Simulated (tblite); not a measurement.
**C$_{3}$H$_{6}$O$_{2}$Si: geometry relaxation**

System: C$_{3}$H$_{6}$O$_{2}$Si.
Method: GFN2-xTB geometry optimisation, gas phase (tblite 0.8.0).

It belongs to a series of runs on one base structure; here: H on C replaced by CHO.

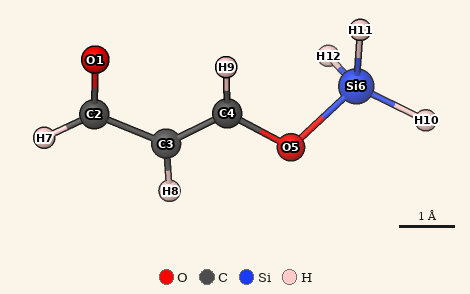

*The starting structure (ball-and-stick view, seen at a tilt; atoms are numbered from 1 in the order of the input).*

## Input file
```
{"job": {"kind": "relax", "xc": "GFN2-xTB", "basis": "xTB"}, "charge": 0, "multiplicity": 1}
O     -2.688000     0.462500    -0.984400
C     -2.379900    -0.722100    -0.682000
C     -1.097500    -0.879000     0.035500
C     -0.326000     0.168800     0.328000
O      0.852600    -0.131200     1.016300
Si     2.252100     0.681600     0.362100
H     -3.019100    -1.554300    -0.930000
H     -0.767500    -1.870800     0.331800
H     -0.618800     1.162800     0.060400
H      3.427800     0.530900     1.195200
H      1.855200     2.079900     0.207200
H      2.510300     0.070200    -0.966100
```

The first line tells a small driver script what to run in tblite; the rest is the geometry in Å.

Launched with:
```bash
OMP_NUM_THREADS=1 python <driver script> task.json out
```

## Output
```
step      E/eV     max force
  0    -525.91156    4.327
  1    -526.13784    3.901
  2    -526.27451    0.910
  3    -526.32843    0.608
  4    -526.37617    0.690
  5    -526.39525    0.409
  6    -526.42130    0.436
  7    -526.44305    0.397
  8    -526.46105    0.374
  9    -526.47169    0.200
 10    -526.47870    0.234
 11    -526.48326    0.230
 12    -526.48923    0.241
 13    -526.49553    0.295
 14    -526.50233    0.269
 15    -526.50894    0.187
 16    -526.51400    0.159
 17    -526.51697    0.174
 18    -526.51921    0.144
 19    -526.52133    0.154
 20    -526.52384    0.171
 21    -526.52683    0.164
 22    -526.53003    0.186
 23    -526.53341    0.168
 24    -526.53725    0.208
 25    -526.54189    0.239
 26    -526.54724    0.201
 27    -526.55222    0.182
 28    -526.55568    0.157
 29    -526.55773    0.097
 30    -526.55941    0.116
 31    -526.56172    0.128
 32    -526.56467    0.134
 33    -526.56724    0.125
 34    -526.56889    0.094
 35    -526.57018    0.106
 36    -526.57154    0.104
 37    -526.57297    0.103
 38    -526.57415    0.101
 39    -526.57495    0.085
 40    -526.57556    0.084
 41    -526.57607    0.048
 42    -526.57646    0.038
 43    -526.57668    0.055
 44    -526.57696    0.063
 45    -526.57733    0.060
 46    -526.57773    0.058
 47    -526.57804    0.043
 48    -526.57830    0.056
 49    -526.57866    0.063
 50    -526.57927    0.068
 51    -526.58004    0.075
 52    -526.58067    0.070
 53    -526.58115    0.059
 54    -526.58160    0.053
 55    -526.58221    0.064
 56    -526.58302    0.083
 57    -526.58393    0.083
 58    -526.58496    0.082
 59    -526.58595    0.094
 60    -526.58705    0.101
 61    -526.58777    0.056
 62    -526.58834    0.045
 63    -526.58850    0.033
 64    -526.58880    0.050
 65    -526.58913    0.061
 66    -526.58934    0.043
 67    -526.58956    0.028
 68    -526.58970    0.023
 69    -526.58978    0.021
 70    -526.58981    0.018
 71    -526.58984    0.016
 72    -526.58987    0.015
 73    -526.58992    0.020
 74    -526.58998    0.017
 75    -526.59003    0.018
 76    -526.59007    0.015
 77    -526.59010    0.016
 78    -526.59014    0.017
 79    -526.59018    0.016
 80    -526.59022    0.017
 81    -526.59024    0.010
 82    -526.59025    0.009
```

## Trajectory as extended XYZ (Å, eV, eV/Å), 18 of the 83 frames kept, from step=0 to step=82
```
12
Properties=species:S:1:pos:R:3:forces:R:3 step=0 energy=-525.91156
O    -2.6880    0.4625   -0.9844   -0.0480  -3.0130   0.2850
C    -2.3799   -0.7221   -0.6820    0.8410   4.2440   0.0860
C    -1.0975   -0.8790    0.0355   -1.0850  -1.0530  -0.4160
C    -0.3260    0.1688    0.3280    1.4170  -1.6040   1.2050
O     0.8526   -0.1312    1.0163    0.0970   2.0320  -1.7810
Si    2.2521    0.6816    0.3621   -1.0320  -0.6550  -0.0180
H    -3.0191   -1.5543   -0.9300   -0.0510  -0.3810  -0.0110
H    -0.7675   -1.8708    0.3318   -0.1170   0.1400  -0.1040
H    -0.6188    1.1628    0.0604    0.2920   0.3540   0.0860
H     3.4278    0.5309    1.1952   -0.2140  -0.1860   0.3060
H     1.8552    2.0799    0.2072    0.0320   0.0000   0.0300
H     2.5103    0.0702   -0.9661   -0.1300   0.1230   0.3320
12
Properties=species:S:1:pos:R:3:forces:R:3 step=5 energy=-526.39525
O    -2.7377    0.4410   -1.0111   -0.0200   0.0430   0.0050
C    -2.3597   -0.6529   -0.6655    0.1450   0.0840   0.1240
C    -1.1086   -0.9059    0.0463   -0.2650  -0.2080  -0.0110
C    -0.3097    0.1162    0.3519    0.3110   0.0690   0.0350
O     0.8814   -0.0268    0.9305    0.0510  -0.2620   0.1810
Si    2.2370    0.6838    0.3438    0.1900   0.2790  -0.1810
H    -2.9671   -1.5402   -0.9059    0.0740  -0.1970   0.0670
H    -0.7919   -1.9024    0.3180   -0.2500  -0.0610  -0.1420
H    -0.5814    1.1259    0.0855   -0.1710   0.2020  -0.0610
H     3.3745    0.5056    1.2224   -0.2160  -0.1880   0.2920
H     1.8650    2.0803    0.2065    0.0990   0.3060  -0.0950
H     2.4995    0.0745   -0.9485    0.0520  -0.0670  -0.2120
12
Properties=species:S:1:pos:R:3:forces:R:3 step=10 energy=-526.47870
O    -2.7545    0.4413   -1.0116    0.0640  -0.1100   0.1060
C    -2.3537   -0.6388   -0.6452   -0.0050   0.0070   0.0020
C    -1.1133   -0.9037    0.0686    0.0040   0.0010  -0.0580
C    -0.2774    0.1034    0.3545   -0.0960  -0.0170   0.0020
O     0.9249   -0.0275    0.9087   -0.1020   0.0210  -0.1240
Si    2.2596    0.7316    0.3047    0.0390   0.0250   0.0010
H    -2.9188   -1.5621   -0.8752   -0.0800   0.0220  -0.0120
H    -0.8690   -1.9336    0.2795    0.0430   0.0540   0.0590
H    -0.5906    1.1137    0.0937    0.0540  -0.0410   0.0270
H     3.2795    0.4470    1.3045   -0.1650  -0.0090  -0.0020
H     1.9038    2.1538    0.1772    0.1740  -0.1410  -0.0670
H     2.5107    0.0740   -0.9854    0.0700   0.1890   0.0670
12
Properties=species:S:1:pos:R:3:forces:R:3 step=14 energy=-526.50233
O    -2.7476    0.4328   -0.9849   -0.1570   0.1400  -0.0640
C    -2.3554   -0.6531   -0.6350   -0.0870   0.0160   0.0050
C    -1.1137   -0.9082    0.0633   -0.0560  -0.1200   0.0590
C    -0.2851    0.1007    0.3518    0.0070  -0.0080  -0.1320
O     0.9258   -0.0284    0.8705    0.0100  -0.0080   0.0570
Si    2.2625    0.7407    0.2984   -0.0020  -0.0740   0.0520
H    -2.9312   -1.5688   -0.8691   -0.0380   0.0100   0.0040
H    -0.8810   -1.9315    0.2842    0.1900  -0.1710   0.0840
H    -0.5897    1.1090    0.0990   -0.0880   0.1160  -0.0430
H     3.2061    0.4204    1.3444    0.0680  -0.0330   0.1170
H     1.9682    2.1586    0.1436    0.0350   0.1190  -0.0140
H     2.5423    0.1272   -0.9922    0.1180   0.0130  -0.1260
12
Properties=species:S:1:pos:R:3:forces:R:3 step=19 energy=-526.52133
O    -2.7677    0.4328   -0.9679   -0.0070  -0.0710   0.0520
C    -2.3746   -0.6578   -0.6252   -0.0050  -0.0030   0.0270
C    -1.1227   -0.9241    0.0676   -0.0340   0.0340  -0.0410
C    -0.2948    0.0972    0.3245   -0.0100  -0.0140   0.0260
O     0.9182   -0.0255    0.8443    0.0050   0.0340  -0.0630
Si    2.2703    0.7355    0.3026    0.1250   0.0840  -0.0330
H    -2.9570   -1.5670   -0.8659   -0.0190  -0.0150   0.0310
H    -0.8507   -1.9433    0.3014   -0.0370   0.0740  -0.0500
H    -0.6088    1.1104    0.0895   -0.0590  -0.0260  -0.0840
H     3.1696    0.3972    1.3918   -0.0140  -0.0020  -0.0380
H     2.0250    2.1718    0.1233    0.0100  -0.0840   0.0810
H     2.5944    0.1720   -1.0120    0.0450  -0.0110   0.0920
12
Properties=species:S:1:pos:R:3:forces:R:3 step=24 energy=-526.53725
O    -2.8129    0.4167   -0.9287   -0.0400   0.0270   0.0380
C    -2.4050   -0.6718   -0.5987    0.0030  -0.0160  -0.0020
C    -1.1354   -0.9252    0.0639    0.0710  -0.0170  -0.0270
C    -0.3043    0.1020    0.2904   -0.0210   0.0700  -0.1420
O     0.9244    0.0045    0.7728   -0.0640  -0.0170  -0.0470
Si    2.3156    0.7479    0.3038   -0.1820  -0.0850   0.0540
H    -2.9913   -1.5794   -0.8386    0.0440  -0.0430   0.0820
H    -0.8402   -1.9354    0.2901   -0.0660  -0.0890  -0.0070
H    -0.6625    1.0951    0.0326    0.1040   0.0910   0.0060
H     3.1357    0.3655    1.4367    0.0650  -0.0010  -0.0090
H     2.0889    2.1782    0.1485    0.0160   0.1360   0.0430
H     2.6881    0.2012   -0.9988    0.0710  -0.0550   0.0110
12
Properties=species:S:1:pos:R:3:forces:R:3 step=29 energy=-526.55773
O    -2.8882    0.3918   -0.8582   -0.0830  -0.0180  -0.0100
C    -2.4443   -0.6928   -0.5627   -0.0470   0.0140  -0.0030
C    -1.1417   -0.9272    0.0327   -0.0400   0.0280  -0.0580
C    -0.3232    0.1225    0.2014    0.0620  -0.0530  -0.0120
O     0.9100    0.0367    0.6635    0.0480  -0.0710   0.0460
Si    2.3384    0.7573    0.3176    0.0570   0.0530  -0.0020
H    -3.0215   -1.6135   -0.7670   -0.0330  -0.0220   0.0290
H    -0.8519   -1.9403    0.2657    0.0520   0.0820  -0.0030
H    -0.6962    1.1127   -0.0543    0.0840  -0.0210  -0.0220
H     3.1165    0.3306    1.4705   -0.0540   0.0080  -0.0090
H     2.1715    2.2077    0.2154    0.0060  -0.0280  -0.0020
H     2.8319    0.2140   -0.9506   -0.0520   0.0280   0.0430
12
Properties=species:S:1:pos:R:3:forces:R:3 step=34 energy=-526.56889
O    -2.9647    0.3702   -0.8227   -0.0030  -0.0440   0.0020
C    -2.4814   -0.7021   -0.5453    0.0290  -0.0030   0.0030
C    -1.1489   -0.9146   -0.0057    0.0370   0.0060   0.0360
C    -0.3087    0.1204    0.1458   -0.0260   0.0640   0.0430
O     0.9222    0.0210    0.6163   -0.0040  -0.0140  -0.0620
Si    2.3514    0.7723    0.3301   -0.0090  -0.0590   0.0270
H    -3.0482   -1.6398   -0.7109   -0.0080   0.0390   0.0300
H    -0.8447   -1.9166    0.2495    0.0010  -0.0370  -0.0400
H    -0.6629    1.1158   -0.1070    0.0480   0.0460  -0.0670
H     3.0789    0.3120    1.4968    0.0220   0.0060   0.0880
H     2.2206    2.2258    0.2440   -0.0640  -0.0240   0.0030
H     2.8876    0.2350   -0.9170   -0.0220   0.0190  -0.0650
12
Properties=species:S:1:pos:R:3:forces:R:3 step=39 energy=-526.57495
O    -2.9992    0.3540   -0.8112    0.0510   0.0680  -0.0040
C    -2.4915   -0.7068   -0.5348   -0.0290   0.0120   0.0190
C    -1.1483   -0.9026   -0.0173   -0.0180   0.0190  -0.0120
C    -0.3041    0.1313    0.1265    0.0220  -0.0310  -0.0670
O     0.9271    0.0048    0.5891    0.0260   0.0160   0.0080
Si    2.3592    0.7638    0.3429    0.0150  -0.0330   0.0200
H    -3.0599   -1.6454   -0.6748    0.0270  -0.0600   0.0250
H    -0.8371   -1.9060    0.2288    0.0000   0.0140   0.0130
H    -0.6270    1.1314   -0.1506   -0.0170  -0.0070   0.0130
H     3.0784    0.3129    1.5255   -0.0440   0.0170  -0.0300
H     2.2085    2.2175    0.2650   -0.0390  -0.0420   0.0100
H     2.8950    0.2446   -0.9150    0.0050   0.0280   0.0050
12
Properties=species:S:1:pos:R:3:forces:R:3 step=43 energy=-526.57668
O    -3.0030    0.3558   -0.8050    0.0000  -0.0240  -0.0020
C    -2.4982   -0.7065   -0.5276    0.0340   0.0160  -0.0090
C    -1.1501   -0.8990   -0.0228    0.0170  -0.0050  -0.0110
C    -0.3002    0.1318    0.1087   -0.0010  -0.0030   0.0110
O     0.9289    0.0025    0.5761    0.0050  -0.0270  -0.0120
Si    2.3635    0.7590    0.3462   -0.0160   0.0040  -0.0130
H    -3.0599   -1.6535   -0.6575   -0.0060   0.0510   0.0190
H    -0.8365   -1.9011    0.2245    0.0000   0.0000   0.0200
H    -0.6210    1.1339   -0.1636   -0.0130  -0.0150  -0.0080
H     3.0686    0.3115    1.5360   -0.0160  -0.0080  -0.0090
H     2.2037    2.2102    0.2731   -0.0280   0.0040   0.0090
H     2.9056    0.2547   -0.9141    0.0220   0.0070   0.0040
12
Properties=species:S:1:pos:R:3:forces:R:3 step=48 energy=-526.57830
O    -3.0141    0.3536   -0.7952    0.0290   0.0440  -0.0190
C    -2.5008   -0.7041   -0.5181   -0.0310  -0.0190   0.0100
C    -1.1471   -0.8977   -0.0355   -0.0110  -0.0120   0.0240
C    -0.2947    0.1309    0.0845   -0.0010  -0.0080   0.0090
O     0.9346   -0.0092    0.5448    0.0080   0.0030  -0.0150
Si    2.3667    0.7576    0.3467    0.0040   0.0150   0.0110
H    -3.0671   -1.6489   -0.6215   -0.0410  -0.0240  -0.0040
H    -0.8351   -1.8965    0.2254    0.0020  -0.0210  -0.0060
H    -0.6185    1.1314   -0.1903    0.0350  -0.0020  -0.0040
H     3.0447    0.3021    1.5487    0.0120  -0.0090  -0.0080
H     2.1922    2.2066    0.2915   -0.0190   0.0300  -0.0010
H     2.9404    0.2734   -0.9071    0.0140   0.0030   0.0040
12
Properties=species:S:1:pos:R:3:forces:R:3 step=53 energy=-526.58115
O    -2.9935    0.3666   -0.8034   -0.0080  -0.0390  -0.0090
C    -2.5070   -0.6990   -0.5054    0.0150   0.0130   0.0050
C    -1.1494   -0.9051   -0.0366   -0.0020   0.0060   0.0230
C    -0.2863    0.1175    0.0641    0.0210  -0.0220  -0.0340
O     0.9474   -0.0353    0.5066    0.0130  -0.0160  -0.0030
Si    2.3656    0.7661    0.3461    0.0050  -0.0020   0.0200
H    -3.0974   -1.6339   -0.5782   -0.0090   0.0390   0.0000
H    -0.8327   -1.9009    0.2316   -0.0550  -0.0190  -0.0100
H    -0.5932    1.1208   -0.2185   -0.0160  -0.0160   0.0030
H     3.0261    0.2897    1.5508    0.0280   0.0320  -0.0070
H     2.1386    2.2110    0.3134    0.0260  -0.0210  -0.0080
H     2.9829    0.3017   -0.8965   -0.0170   0.0450   0.0200
12
Properties=species:S:1:pos:R:3:forces:R:3 step=58 energy=-526.58496
O    -2.9812    0.3752   -0.8137    0.0030   0.0660  -0.0050
C    -2.5175   -0.6884   -0.4763   -0.0480   0.0290  -0.0340
C    -1.1551   -0.9168   -0.0360    0.0020  -0.0320  -0.0660
C    -0.2627    0.0851    0.0070   -0.0290   0.0020   0.0750
O     0.9786   -0.0821    0.4204   -0.0080  -0.0330  -0.0220
Si    2.3701    0.7777    0.3563   -0.0240  -0.0040  -0.0120
H    -3.1465   -1.5989   -0.4926    0.0300  -0.0390   0.0280
H    -0.8639   -1.9197    0.2336   -0.0060  -0.0030   0.0290
H    -0.5632    1.0917   -0.2736   -0.0040  -0.0440  -0.0240
H     2.9967    0.2817    1.5680    0.0540   0.0330   0.0520
H     2.0860    2.2107    0.3486    0.0200   0.0150   0.0210
H     3.0597    0.3831   -0.8676    0.0090   0.0090  -0.0420
12
Properties=species:S:1:pos:R:3:forces:R:3 step=63 energy=-526.58850
O    -2.9585    0.3949   -0.8361    0.0080  -0.0110   0.0150
C    -2.5228   -0.6705   -0.4676    0.0080  -0.0080  -0.0040
C    -1.1595   -0.9301   -0.0431   -0.0090  -0.0090  -0.0070
C    -0.2481    0.0546   -0.0138    0.0040  -0.0220  -0.0240
O     1.0004   -0.1293    0.3722   -0.0080  -0.0010   0.0250
Si    2.3650    0.7785    0.3631    0.0220   0.0150  -0.0100
H    -3.1733   -1.5662   -0.4332   -0.0130   0.0170  -0.0070
H    -0.8907   -1.9344    0.2442   -0.0150  -0.0030   0.0070
H    -0.5385    1.0588   -0.3098    0.0080   0.0020   0.0010
H     3.0077    0.3002    1.5773   -0.0120   0.0200   0.0030
H     2.0282    2.2004    0.3781    0.0100   0.0080   0.0280
H     3.0913    0.4424   -0.8576   -0.0030  -0.0100  -0.0260
12
Properties=species:S:1:pos:R:3:forces:R:3 step=68 energy=-526.58970
O    -2.9363    0.4029   -0.8502    0.0020   0.0150   0.0010
C    -2.5133   -0.6678   -0.4831    0.0030  -0.0160   0.0110
C    -1.1591   -0.9377   -0.0359    0.0110   0.0040   0.0010
C    -0.2470    0.0457    0.0104    0.0030   0.0080   0.0120
O     0.9967   -0.1299    0.4176    0.0070   0.0170   0.0040
Si    2.3615    0.7806    0.3574   -0.0140  -0.0030  -0.0050
H    -3.1709   -1.5582   -0.4674   -0.0090  -0.0020  -0.0050
H    -0.9020   -1.9441    0.2536   -0.0020  -0.0090  -0.0010
H    -0.5373    1.0512   -0.2824    0.0070  -0.0070  -0.0210
H     3.0311    0.3251    1.5653   -0.0070   0.0000  -0.0060
H     2.0282    2.2044    0.3706    0.0040  -0.0100   0.0080
H     3.0497    0.4270   -0.8819   -0.0040   0.0040   0.0020
12
Properties=species:S:1:pos:R:3:forces:R:3 step=72 energy=-526.58987
O    -2.9342    0.4044   -0.8483    0.0030  -0.0050   0.0070
C    -2.5146   -0.6674   -0.4791    0.0000   0.0150  -0.0030
C    -1.1588   -0.9397   -0.0375   -0.0020  -0.0030   0.0070
C    -0.2448    0.0426    0.0042   -0.0020  -0.0070  -0.0090
O     0.9998   -0.1325    0.4086   -0.0090  -0.0060   0.0050
Si    2.3617    0.7813    0.3570    0.0010   0.0020   0.0050
H    -3.1779   -1.5540   -0.4574    0.0120   0.0040  -0.0010
H    -0.9052   -1.9466    0.2543    0.0060   0.0020   0.0020
H    -0.5330    1.0468   -0.2948   -0.0030  -0.0050  -0.0120
H     3.0264    0.3254    1.5671    0.0000  -0.0080  -0.0010
H     2.0231    2.2028    0.3796    0.0020   0.0080  -0.0010
H     3.0586    0.4363   -0.8797   -0.0090   0.0030   0.0000
12
Properties=species:S:1:pos:R:3:forces:R:3 step=77 energy=-526.59010
O    -2.9297    0.4082   -0.8450    0.0000   0.0040   0.0010
C    -2.5128   -0.6653   -0.4783    0.0020  -0.0120   0.0000
C    -1.1585   -0.9421   -0.0355    0.0030   0.0000  -0.0100
C    -0.2435    0.0388    0.0015    0.0030   0.0040  -0.0010
O     0.9986   -0.1339    0.4140    0.0080   0.0090  -0.0060
Si    2.3590    0.7824    0.3580    0.0030   0.0030   0.0040
H    -3.1771   -1.5505   -0.4580   -0.0060  -0.0030  -0.0040
H    -0.9051   -1.9485    0.2576   -0.0080   0.0010   0.0140
H    -0.5304    1.0400   -0.3080    0.0010   0.0030  -0.0010
H     3.0251    0.3237    1.5658    0.0070  -0.0100   0.0030
H     2.0235    2.2050    0.3839   -0.0050  -0.0010  -0.0010
H     3.0521    0.4416   -0.8820   -0.0070   0.0010   0.0010
12
Properties=species:S:1:pos:R:3:forces:R:3 step=82 energy=-526.59025
O    -2.9268    0.4102   -0.8415   -0.0030  -0.0040  -0.0040
C    -2.5122   -0.6652   -0.4773   -0.0010   0.0030  -0.0030
C    -1.1574   -0.9442   -0.0371   -0.0020   0.0030   0.0080
C    -0.2417    0.0365   -0.0042   -0.0010   0.0000   0.0010
O     0.9998   -0.1335    0.4112   -0.0020  -0.0030   0.0000
Si    2.3591    0.7844    0.3608    0.0000  -0.0020  -0.0020
H    -3.1799   -1.5480   -0.4559    0.0040  -0.0020  -0.0020
H    -0.9078   -1.9490    0.2648   -0.0020   0.0030   0.0050
H    -0.5284    1.0357   -0.3205    0.0020   0.0010   0.0000
H     3.0268    0.3185    1.5654   -0.0010  -0.0020  -0.0030
H     2.0199    2.2060    0.3898    0.0010  -0.0010   0.0050
H     3.0499    0.4478   -0.8813    0.0030   0.0040  -0.0040
```

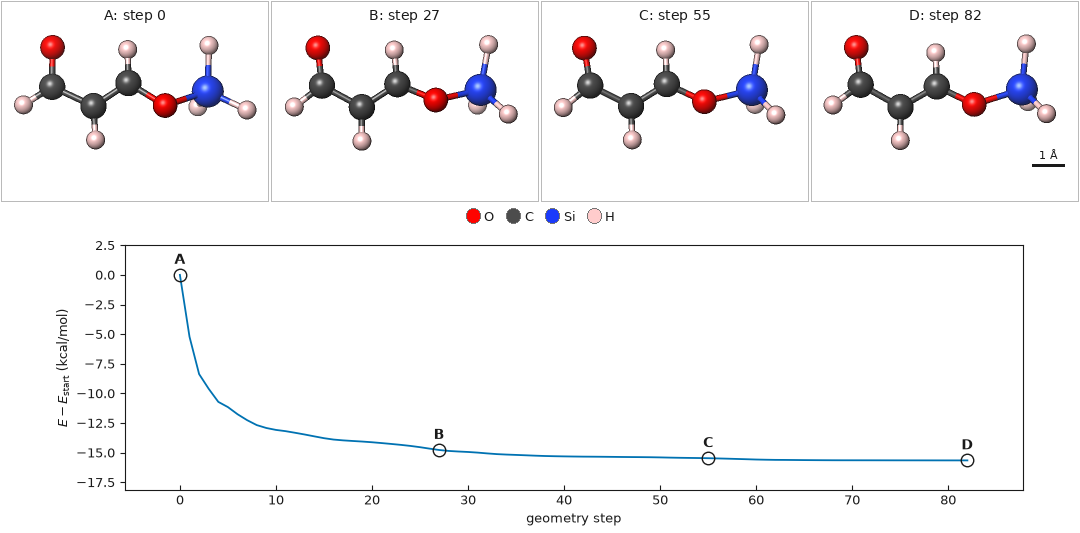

*Frames of the relaxation (ball-and-stick view, seen on its broad side) above the curves, on which the letters mark them (steps are counted from 0).*

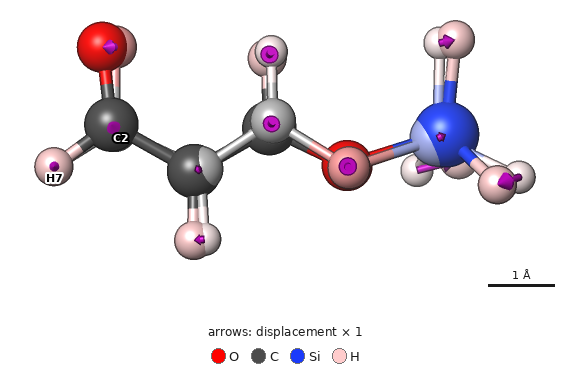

*Start (faint) and end (solid) with the displacements as pink arrows, at true length (ball-and-stick view, seen on its broad side). The two geometries are laid on each other by the best rigid fit.*

The atom that moves furthest after the best rigid fit is H12 (0.66 Å). Largest moves by element: H 0.66 Å, O 0.61 Å, C 0.37 Å, Si 0.15 Å. Among the contacts that change: O5–Si6 1.746 → 1.641 Å, C4–O5 1.397 → 1.320 Å, O1–C2 1.261 → 1.209 Å, C2–H7 1.078 → 1.107 Å. Among the angles that change: C4–O5–Si6 113.1° → 134.2°, O5–Si6–H10 112.7° → 100.1°, O1–C2–C3 115.4° → 125.6°. Over 82 geometry steps the energy falls by 15.7 kcal/mol. Largest force component: 4.2 eV/Å at the start, 0.008 eV/Å at the end. (Atoms are counted from 1 in the order of the input.)

## Results in brief

- outcome: converged
- total energy: −526.5902 eV
- hardware: 1 CPU thread, shared host
- peak memory: 0.18 GiB

The GFN2-xTB geometry optimisation behind this (12 atoms in its input) took 0.32 s of wall time on one thread of Arm Neoverse V2. The machine was shared, so the time is rough.
